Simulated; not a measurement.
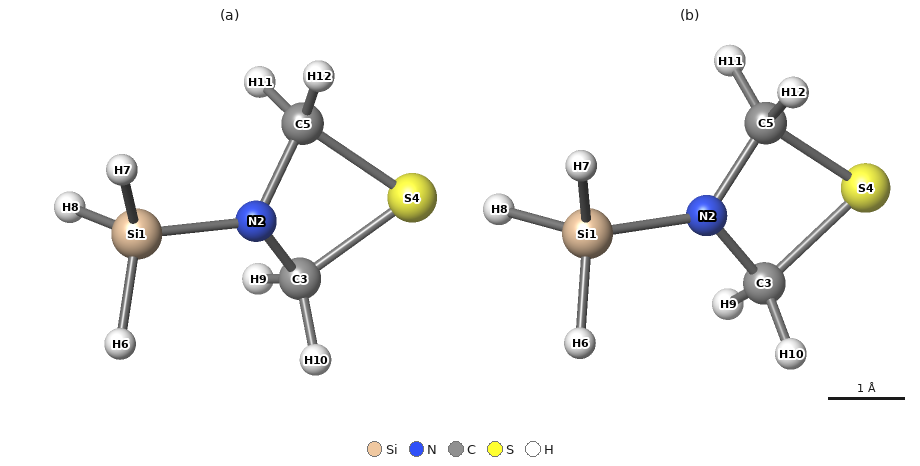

The structure of C₂H₇NSSi (coarse preliminary run) before (left) and after (right) a relaxation, at one scale.

Style: ball-and-stick. Shown at a tilt.

The start comes from a force field.

The calculation used RKS PBE-D4/def2-SVP. Settings: force threshold 0.03 eV/Å; at most 200 steps.

> What changed between the two?

The energy falls by 0.558 eV in 5 geometry steps. The largest force component goes from 2.4 to 0.013 eV/Å. The atom that moves furthest after the best rigid fit is H8 (0.43 Å). Largest moves by element: H 0.43 Å, S 0.33 Å, N 0.29 Å, Si 0.13 Å, C 0.10 Å. Among the contacts that change: Si1–H8 1.423 → 1.513 Å, Si1–N2 1.662 → 1.748 Å, C5–H12 1.056 → 1.114 Å, C3–H9 1.145 → 1.116 Å. Among the angles between lasting bonds that change: Si1–N2–C3 123.4° → 129.0°, Si1–N2–C5 123.9° → 129.0°, N2–Si1–H8 110.4° → 115.4°. Among other motions, torsion angles change about C3–S4 by about 20°, S4–C5 by about 20°.

The run behind this (12 atoms in its input) took 8.5 s of wall time on 4 threads of Arm Neoverse V2. Command: `dft run in.yaml --threads 4 --pin off --events-out ev --progress --plain --max-ram 10444MiB`. The host was shared with other jobs. The program was a development build.
